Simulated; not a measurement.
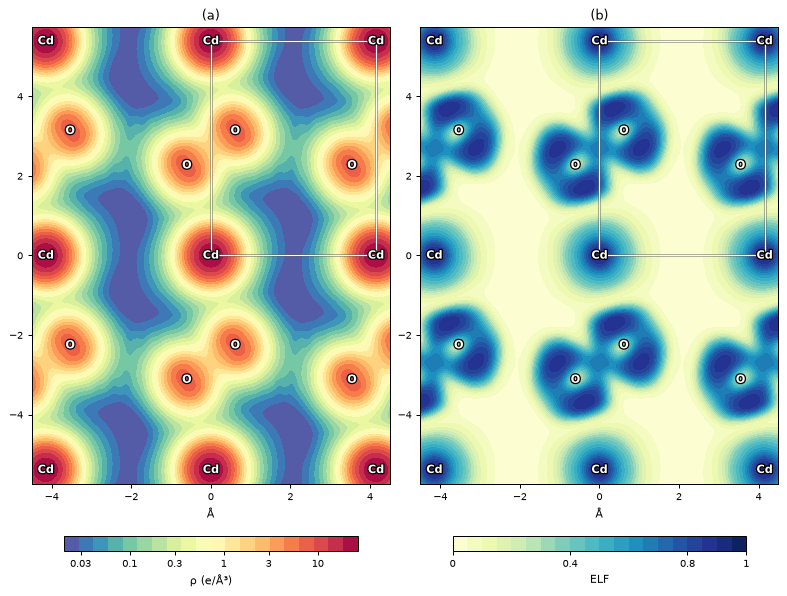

CdO2. (a) valence pseudo-density; (b) ELF on the (001) plane of the conventional cell.

Space group Pnnm; a generated structure, not necessarily the stable one.

Theory: DFT PBE, scalar-relativistic, plane waves, PAW.

Core electrons are frozen (PAW), and the valence fields are smoothed inside the atomic spheres.

**Describe what can be read from this map.**

- The plane passes through Cd and O nuclei.
- O–O (1.49 Å): ρ is about 1.7 e/Å³ halfway; the ELF peaks at about 0.70 between the atoms.
- Cd–O (2.34 Å): ρ at the midpoint is about 0.37 e/Å³; the ELF peaks at about 0.90 in the valence shell of O, 0.6 Å from its nucleus, and drops to about 0.10 between the two atoms; no shared electron pair shows on this line.
- Between the atoms the lowest density in this plane is 0.02 e/Å³.
- The features right at Cd lie inside the PAW spheres, where the map follows smoothed inner orbitals and isn't to be read closely.

Timing: the PBE single point behind this (6 atoms in its input) took 49 s of wall time on one thread of AMD EPYC 9R45 (Zen 5), with a peak memory of 0.8 GiB. The host was shared, and the program was a development build.
